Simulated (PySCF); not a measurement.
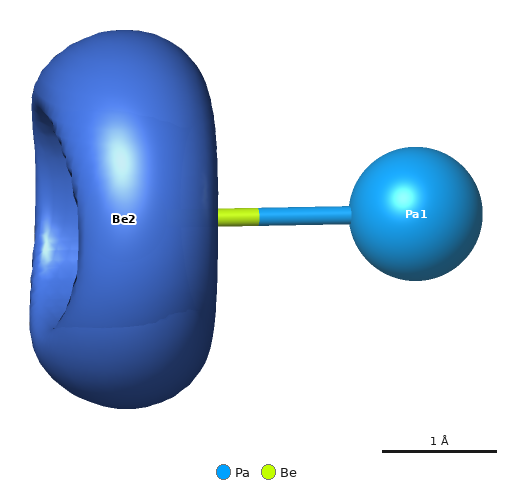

The picture shows: PaBe (sextet). Isosurface of the ELF at 0.9 (blue), seen from one side. Core shells and regions of very low density are left out.

Method: PBE0/ANO-RCC-VDZP, spin-free X2C-1e, Gaussian nucleus, at a bond length of 2.603 Å in PySCF 2.14.0.

```json
{"atom": "Pa", "x (Å)": "0.0000", "y (Å)": "0.0000", "z (Å)": "-0.0977"}
{"atom": "Be", "x (Å)": "0.0000", "y (Å)": "0.0000", "z (Å)": "2.5053"}
```

> Describe the localisation domains.

The ELF exceeds this value in one region wrapped around Be (its valence shell). Along the contacts the grid gives the following. Pa–Be (2.60 Å): the ELF is about 0.20 at the midpoint.
